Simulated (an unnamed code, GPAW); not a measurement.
# Work function of Cl/Ti(0001) at several levels, part 2 of 3

Aim: the work function of both faces of Cl/Ti(0001), and its spread over functionals and bases.

GPAW 26.7.0 and the unnamed code; unnamed-code plane waves; slab in vacuum with a dipole correction, relaxation; PAW set soft_1 (the session's first sound run).

So far: Set-up; Relaxing the atoms.

## 2. Relaxing the atoms (continued)

The electrostatic potential energy of an electron (with the applied field's), less the Fermi level, planar mean oscillates, so the rows of the table below give means over windows of 2.27 Å about each position, cut where the curve ends. Its maxima inside the range that stand out by 2 % of the span (Å: eV): 10.2: -0.183, 12.5: -0.315, 14.9: -0.426, 17.0: -5.12. Its minima: 8.9: -14.0, 11.3: -13.9, 13.7: -13.9, 16.0: -14.2, 17.7: -10.8.

Electrostatic potential energy of an electron (with the applied field's), less the Fermi level, planar mean against z; means over each step:

```
z (Å)  electrostatic potential energy of an electron (with the applied field's), less the Fermi level, planar mean (eV)
 1.14                                                                                                              4.40
 3.41                                                                                                              4.40
 5.68                                                                                                              4.32
 7.95                                                                                                             -3.09
10.22                                                                                                             -7.04
12.49                                                                                                             -6.98
14.76                                                                                                             -7.38
17.03                                                                                                             -9.60
19.30                                                                                                              2.59
21.57                                                                                                              4.32
23.84                                                                                                              4.32
26.11                                                                                                              4.33
```

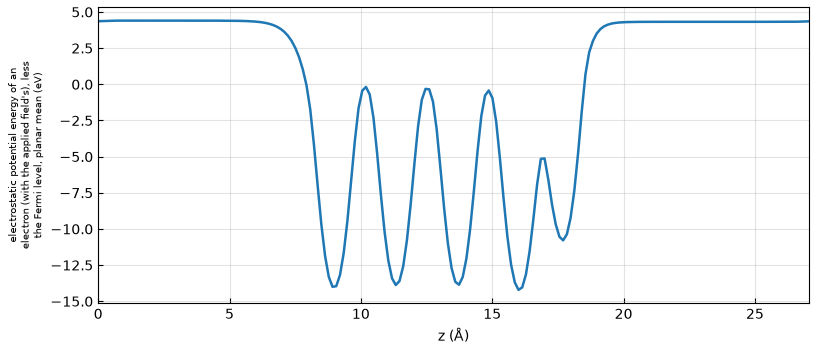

Electrostatic potential energy of an electron (with the applied field's), less the Fermi level, planar mean, plotted against z.

The valence density, planar mean oscillates, so the rows of the table below give means over windows of 2.27 Å about each position, cut where the curve ends. Its maxima inside the range that stand out by 2 % of the span (Å: e/Å³): 9.1: 1.51, 11.3: 1.53, 13.7: 1.53, 16.0: 1.54, 17.6: 0.652. Its minima: 10.2: 0.191, 12.5: 0.186, 14.9: 0.201, 16.9: 0.375.

Valence density, planar mean against z; means over each step:

```
z (Å)  valence density, planar mean (e/Å³)
 3.41                               1.4e-5
 5.68                              0.00229
 7.95                                0.399
10.22                                0.656
12.49                                0.637
14.76                                0.691
17.03                                0.736
19.30                               0.0933
21.57                               5.8e-5
```

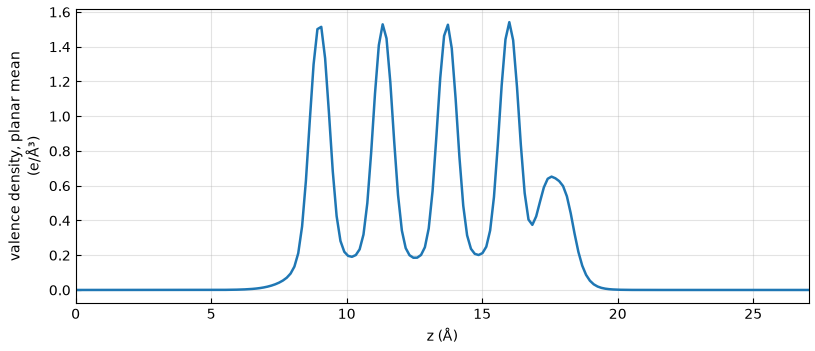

Valence density, planar mean against z.

The relaxation lowered the energy of the cell by 0.728 eV.

## 3. The slab's potential

With the geometry fixed, the planar mean of the potential gives the vacuum level on each side.

This step: GPAW, PAW setups; slab in vacuum (GPAW 26.7.0).

Input file run.py:

```python
import json
import numpy as np
from ase import Atoms
from gpaw import GPAW, PW

slab = Atoms(
    ['Ti', 'Ti', 'Ti', 'Ti', 'Cl'],
    positions=[
        [2.95000, 1.70318, 9.00000],
        [-0.00000, -0.00000, 11.34230],
        [2.95000, 1.70318, 13.70880],
        [-0.00000, -0.00000, 15.99972],
        [2.95000, 1.70318, 17.72271]],
    cell=[[2.95, 0.0, 0.0], [1.475, 2.55477, 0.0], [0.0, 0.0, 27.18726]],
    pbc=[True, True, False])

slab.calc = GPAW(mode=PW(400), xc='PBE', kpts={'size': (12, 12, 1), 'gamma': True},
                 occupations={'name': 'fermi-dirac', 'width': 0.1}, nbands='160%',
                 convergence={'density': 1e-05}, maxiter=200,
                 poissonsolver={'dipolelayer': 'xy'},
                 symmetry={'tolerance': 1e-3}, txt='slab.txt')
result = {}
energy = slab.get_potential_energy()
fermi = slab.calc.get_fermi_level()
v = slab.calc.get_electrostatic_potential().mean((0, 1)) - fermi
n = slab.calc.get_pseudo_density().mean((0, 1))
L = slab.cell[2, 2]
z = np.arange(len(v)) * L / len(v)
low, high = slab.positions[:, 2].min(), slab.positions[:, 2].max()
below, above = np.interp([low - 6.8, high + 6.8], z, v)
slopes = [np.interp(x, z, np.gradient(v, z)) for x in (low - 6.8, high + 6.8)]
eps = np.array([[slab.calc.get_eigenvalues(k, s) for k in range(len(slab.calc.get_ibz_k_points()))]
                for s in range(slab.calc.get_number_of_spins())]) - fermi
top, bottom = eps[eps < 0].max(), eps[eps > 0].min()
dipole = slab.get_dipole_moment()[2]
print(f'energy {energy:.4f} eV, Fermi level {fermi:.4f} eV, dipole {dipole:.5f} e A')
print(f'potential 6.8 A off the faces, from the Fermi level: lower {below:.4f} eV, upper {above:.4f} eV')
print(f'slope of the potential there: lower {slopes[0]:.5f}, upper {slopes[1]:.5f} eV/A')
print(f'nearest levels on the mesh: {top:.4f} and {bottom:.4f} eV')
print('magnetic moment', round(slab.get_magnetic_moment(), 3))
result.update(energy=energy, fermi=fermi, dipole=dipole, below=below, above=above, slopes=slopes, edges=[top, bottom],
              z=z.tolist(), v=v.tolist(), n=n.tolist(), positions=slab.positions.tolist(),
              forces=slab.get_forces(apply_constraint=False).tolist(), moments=slab.get_magnetic_moments().tolist())
json.dump(result, open('result.json', 'w'))
```

Started as:

```sh
OMP_NUM_THREADS=1 OPENBLAS_NUM_THREADS=1 python run.py
```

Numbers of over 12 decimals in the logs are rounded to 6 here.

Output:

```text
energy -29.1074 eV, Fermi level 1.0488 eV, dipole 0.00386 e A
potential 6.8 A off the faces, from the Fermi level: lower 4.4082 eV, upper 4.3160 eV
slope of the potential there: lower -0.00005, upper -0.00003 eV/A
nearest levels on the mesh: -0.0214 and 0.0323 eV
magnetic moment 0.0
```

This run has no spin polarisation, although Ti can carry a moment.

Numbers from this step:

```
dipole along the normal                    : 0.003856 e·Å
levels nearest the Fermi level on the mesh : -0.02137, 0.03233 eV from the Fermi level
upper work function                        : 4.316 eV
lower work function                        : 4.408 eV
```

The electrostatic potential energy of an electron (without an applied field's), less the Fermi level, planar mean oscillates, so the rows of the table below give means over windows of 2.37 Å about each position, cut where the curve ends. Its maxima inside the range that stand out by 2 % of the span (Å: eV): 10.1: -0.205, 12.5: -0.265, 14.9: -0.463, 16.9: -4.47. Its minima: 9.0: -19.6, 11.3: -19.5, 13.7: -19.5, 16.0: -19.7, 17.7: -23.3.

The electrostatic potential energy of an electron (without an applied field's), less the Fermi level, planar mean by z; means over each step:

```
z (Å)  electrostatic potential energy of an electron (without an applied field's), less the Fermi level, planar mean (eV)
 1.19                                                                                                                4.40
 3.56                                                                                                                4.41
 5.93                                                                                                                4.25
 8.29                                                                                                               -6.62
10.67                                                                                                               -8.25
13.04                                                                                                               -8.23
15.41                                                                                                               -8.65
17.77                                                                                                               -8.21
20.14                                                                                                                4.20
22.52                                                                                                                4.32
24.89                                                                                                                4.32
```

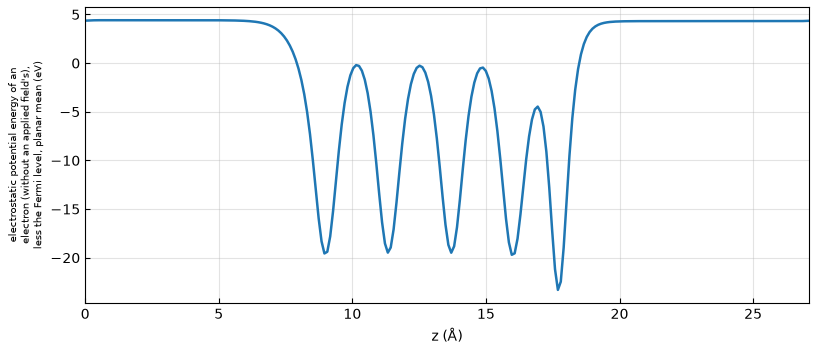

Electrostatic potential energy of an electron (without an applied field's), less the Fermi level, planar mean against z.

The pseudo valence density, planar mean oscillates, so the rows of the table below give means over windows of 2.27 Å about each position, cut where the curve ends. Its maxima inside the range that stand out by 2 % of the span (Å: e/Å³): 9.1: 1.59, 11.4: 1.55, 13.8: 1.55, 16.0: 1.62, 17.5: 0.659. Its minima: 10.1: 0.191, 12.5: 0.184, 14.9: 0.202, 16.8: 0.377.

Table of pseudo valence density, planar mean by z; means over each step:

```
z (Å)  pseudo valence density, planar mean (e/Å³)
 3.41                                      1.4e-5
 5.68                                     0.00237
 7.95                                       0.400
10.22                                       0.655
12.49                                       0.635
14.76                                       0.694
17.03                                       0.732
19.30                                      0.0959
21.57                                      6.1e-5
```

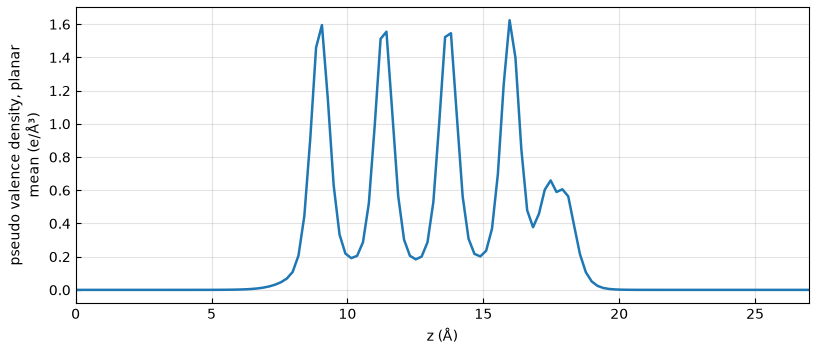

Pseudo valence density, planar mean, plotted against z.

Force by atom:

```
atom  x (eV/Å)  y (eV/Å)  z (eV/Å)   size
 Ti1     0.000     0.000     0.535  0.535
 Ti2     0.000     0.000    -0.550  0.550
 Ti3     0.000     0.000    -0.001  0.001
 Ti4     0.000     0.000    -0.060  0.060
 Cl5     0.000     0.000     0.074  0.074
```

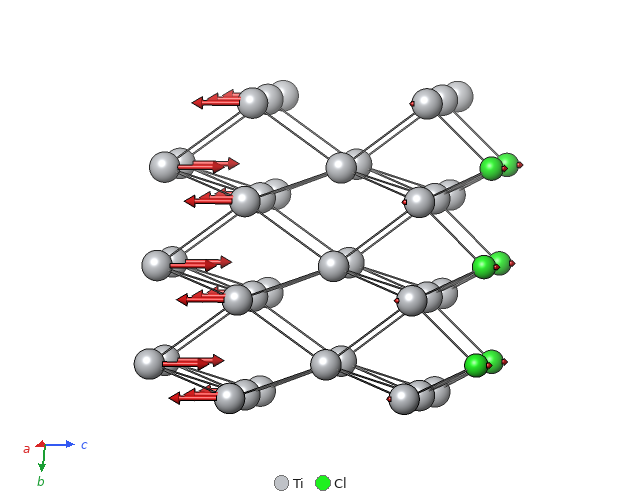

Force as arrows, the longest 0.550 eV/Å. Bonds to atoms that aren't drawn are left out. 2×3×1 cells are drawn. Some periodic images of atoms are drawn too.

The potential is flat to 4.9e-5 eV/Å where it is read, so the vacuum is wide enough. The geometry is the other program's minimum; here the largest force on a free atom is 0.074 eV/Å.

## 4. Self-consistent run: xc = "RPBE"

The same geometry under RPBE, to see how far the functional moves the levels against the vacuum.

Edit run.py of step 3 so:

```diff
@@ -16,3 +16,3 @@
 
-slab.calc = GPAW(mode=PW(400), xc='PBE', kpts={'size': (12, 12, 1), 'gamma': True},
+slab.calc = GPAW(mode=PW(400), xc='RPBE', kpts={'size': (12, 12, 1), 'gamma': True},
                  occupations={'name': 'fermi-dirac', 'width': 0.1}, nbands='160%',
```

Output:

```text
energy -27.2104 eV, Fermi level 1.1604 eV, dipole 0.00395 e A
potential 6.8 A off the faces, from the Fermi level: lower 4.2976 eV, upper 4.2032 eV
slope of the potential there: lower -0.00006, upper -0.00003 eV/A
nearest levels on the mesh: -0.0190 and 0.0273 eV
magnetic moment 0.0
```

This step gave:

| Item | Value |
| --- | --- |
| dipole along the normal | 0.003949 e·Å |
| levels nearest the Fermi level on the mesh | -0.01902, 0.02726 eV from the Fermi level |
| upper work function | 4.203 eV |
| lower work function | 4.298 eV |

The electrostatic potential energy of an electron (without an applied field's), less the Fermi level, planar mean oscillates, so the rows of the table below give means over windows of 2.37 Å about each position, cut where the curve ends. Its maxima inside the range that stand out by 2 % of the span (Å: eV): 10.1: -0.312, 12.5: -0.375, 14.9: -0.571, 16.9: -4.59. Its minima: 9.0: -19.7, 11.3: -19.6, 13.7: -19.6, 16.0: -19.8, 17.7: -23.4.

Table of electrostatic potential energy of an electron (without an applied field's), less the Fermi level, planar mean by z; means over each step:

```
z (Å)  electrostatic potential energy of an electron (without an applied field's), less the Fermi level, planar mean (eV)
 1.19                                                                                                                4.29
 3.56                                                                                                                4.30
 5.93                                                                                                                4.14
 8.29                                                                                                               -6.73
10.67                                                                                                               -8.36
13.04                                                                                                               -8.35
15.41                                                                                                               -8.77
17.77                                                                                                               -8.32
20.14                                                                                                                4.09
22.52                                                                                                                4.20
24.89                                                                                                                4.20
```

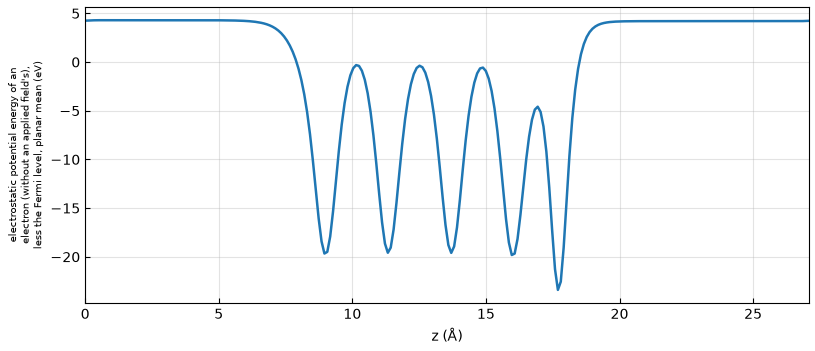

Electrostatic potential energy of an electron (without an applied field's), less the Fermi level, planar mean against z.

The pseudo valence density, planar mean oscillates, so the rows of the table below give means over windows of 2.27 Å about each position, cut where the curve ends. Its maxima inside the range that stand out by 2 % of the span (Å: e/Å³): 9.1: 1.60, 11.4: 1.56, 13.8: 1.55, 16.0: 1.62, 17.5: 0.659. Its minima: 10.1: 0.192, 12.5: 0.184, 14.9: 0.202, 16.8: 0.377.

Pseudo valence density, planar mean against z; means over each step:

```
z (Å)  pseudo valence density, planar mean (e/Å³)
 3.41                                      1.6e-5
 5.68                                     0.00235
 7.95                                       0.400
10.22                                       0.655
12.49                                       0.635
14.76                                       0.694
17.03                                       0.732
19.30                                      0.0959
21.57                                      6.5e-5
```

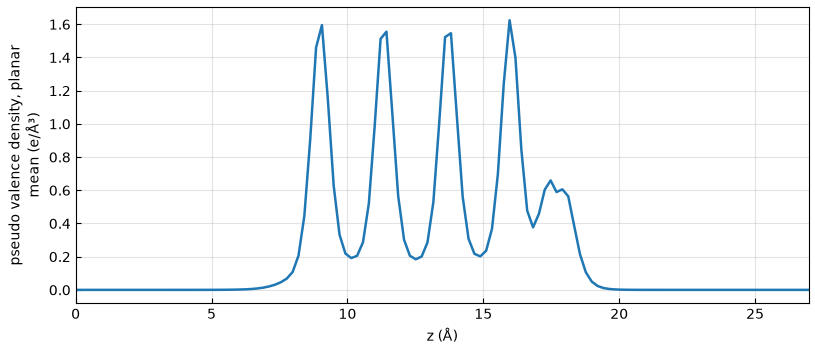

Pseudo valence density, planar mean against z.

Force by atom:

```
atom  x (eV/Å)  y (eV/Å)  z (eV/Å)   size
 Ti1     0.000     0.000     0.382  0.382
 Ti2     0.000     0.000    -0.547  0.547
 Ti3     0.000     0.000     0.001  0.001
 Ti4     0.000     0.000    -0.134  0.134
 Cl5     0.000     0.000     0.296  0.296
```

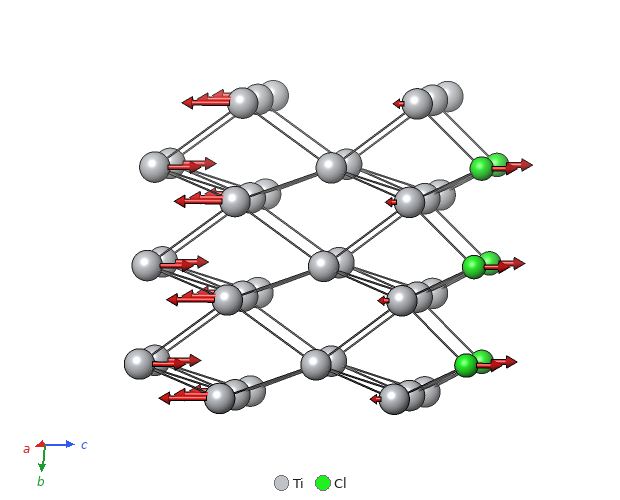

Force as arrows, the longest 0.547 eV/Å. Bonds to atoms that aren't drawn are left out. 2×3×1 cells are drawn. Some periodic images of atoms are drawn too.

The upper face's work function is 4.203 eV, against 4.316 eV in the first plane-wave PBE run at this geometry.

## 5. Self-consistent run: xc = "vdW-DF2"

The same geometry under vdW-DF2, to see how far the functional moves the levels against the vacuum (the van der Waals functionals take revPBE setups).

Edit run.py of step 4 so:

```diff
@@ -16,3 +16,3 @@
 
-slab.calc = GPAW(mode=PW(400), xc='RPBE', kpts={'size': (12, 12, 1), 'gamma': True},
+slab.calc = GPAW(mode=PW(400), xc='vdW-DF2', kpts={'size': (12, 12, 1), 'gamma': True},
                  occupations={'name': 'fermi-dirac', 'width': 0.1}, nbands='160%',
```

Output:

```text
energy -219.3776 eV, Fermi level 0.8078 eV, dipole -0.00917 e A
potential 6.8 A off the faces, from the Fermi level: lower 4.6252 eV, upper 4.8459 eV
slope of the potential there: lower -0.00028, upper 0.00001 eV/A
nearest levels on the mesh: -0.0247 and 0.0372 eV
magnetic moment 0.0
```

Numbers from this step:

| Quantity | Value |
| --- | --- |
| dipole along the normal | -0.009166 e·Å |
| levels nearest the Fermi level on the mesh | -0.02469, 0.03722 eV from the Fermi level |
| upper work function | 4.846 eV |
| lower work function | 4.625 eV |

The electrostatic potential energy of an electron (without an applied field's), less the Fermi level, planar mean oscillates, so the rows of the table below give means over windows of 2.37 Å about each position, cut where the curve ends. Its maxima inside the range that stand out by 2 % of the span (Å: eV): 10.1: -0.339, 12.5: -0.369, 14.9: -0.570, 16.9: -4.48. Its minima: 9.0: -19.4, 11.3: -19.3, 13.7: -19.3, 16.0: -19.6, 17.7: -23.1.

Electrostatic potential energy of an electron (without an applied field's), less the Fermi level, planar mean against z; means over each step:

```
z (Å)  electrostatic potential energy of an electron (without an applied field's), less the Fermi level, planar mean (eV)
 1.19                                                                                                                4.63
 3.56                                                                                                                4.62
 5.93                                                                                                                4.43
 8.29                                                                                                               -6.50
10.67                                                                                                               -8.25
13.04                                                                                                               -8.22
15.41                                                                                                               -8.66
17.77                                                                                                               -8.00
20.14                                                                                                                4.72
22.52                                                                                                                4.85
24.89                                                                                                                4.85
```

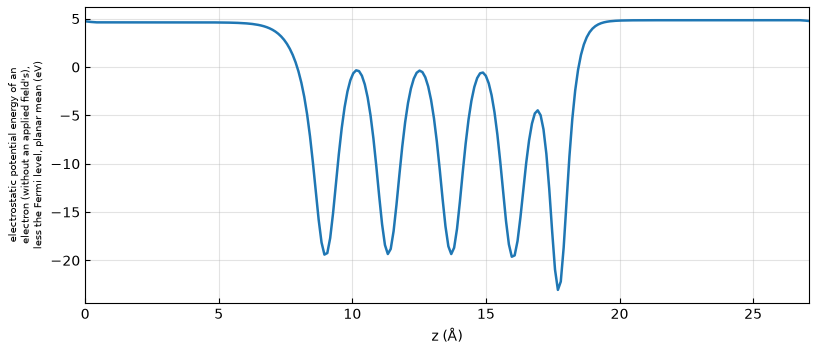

Electrostatic potential energy of an electron (without an applied field's), less the Fermi level, planar mean against z.

The upper face's work function is 4.846 eV, against 4.316 eV in the first plane-wave PBE run at this geometry.

## 6. OptPBE vdW: xc = "optPBE-vdW"

The same geometry under optPBE-vdW, to see how far the functional moves the levels against the vacuum (the van der Waals functionals take revPBE setups).

Edit run.py of step 5 so:

```diff
@@ -16,3 +16,3 @@
 
-slab.calc = GPAW(mode=PW(400), xc='vdW-DF2', kpts={'size': (12, 12, 1), 'gamma': True},
+slab.calc = GPAW(mode=PW(400), xc='optPBE-vdW', kpts={'size': (12, 12, 1), 'gamma': True},
                  occupations={'name': 'fermi-dirac', 'width': 0.1}, nbands='160%',
```

Output:

```text
energy -64.6539 eV, Fermi level 0.8999 eV, dipole -0.00203 e A
potential 6.8 A off the faces, from the Fermi level: lower 4.5505 eV, upper 4.5996 eV
slope of the potential there: lower -0.00004, upper -0.00003 eV/A
nearest levels on the mesh: -0.0284 and 0.0396 eV
magnetic moment 0.0
```

Numbers from this step:

| Quantity | Value |
| --- | --- |
| dipole along the normal | -0.002026 e·Å |
| levels nearest the Fermi level on the mesh | -0.02841, 0.03958 eV from the Fermi level |
| upper work function | 4.600 eV |
| lower work function | 4.550 eV |

The upper face's work function is 4.600 eV, against 4.316 eV in the first plane-wave PBE run at this geometry.

## 7. Real-space grid: mode = "fd"

A real-space grid is a second complete basis, so it checks the plane-wave result.

Edit run.py of step 6 so:

```diff
@@ -3,3 +3,3 @@
 from ase import Atoms
-from gpaw import GPAW, PW
+from gpaw import GPAW
 
@@ -16,3 +16,3 @@
 
-slab.calc = GPAW(mode=PW(400), xc='optPBE-vdW', kpts={'size': (12, 12, 1), 'gamma': True},
+slab.calc = GPAW(mode='fd', h=0.18, xc='PBE', kpts={'size': (12, 12, 1), 'gamma': True},
                  occupations={'name': 'fermi-dirac', 'width': 0.1}, nbands='160%',
```

Output:

```text
energy -29.5505 eV, Fermi level -4.3629 eV, dipole 0.00358 e A
potential 6.8 A off the faces, from the Fermi level: lower 4.4055 eV, upper 4.3202 eV
slope of the potential there: lower -0.00002, upper 0.00000 eV/A
nearest levels on the mesh: -0.0224 and 0.0329 eV
magnetic moment 0.0
```

Numbers from this step:

```
dipole along the normal                    : 0.003578 e·Å
levels nearest the Fermi level on the mesh : -0.02239, 0.03287 eV from the Fermi level
upper work function                        : 4.320 eV
lower work function                        : 4.405 eV
```

The upper face's work function is 4.320 eV, against 4.316 eV in the first plane-wave PBE run at this geometry.

(Continued in part 3 of 3.)

[Logs are printed without paths, hosts, clocks, repeated set-up lines and the standing remarks that a program may print on its own settings, such as how far it seeks lower states.]

[Hosts, paths, dates, database ids (printed as entryN), source tags and the programs' standing remarks are cut or masked in the printed files.]
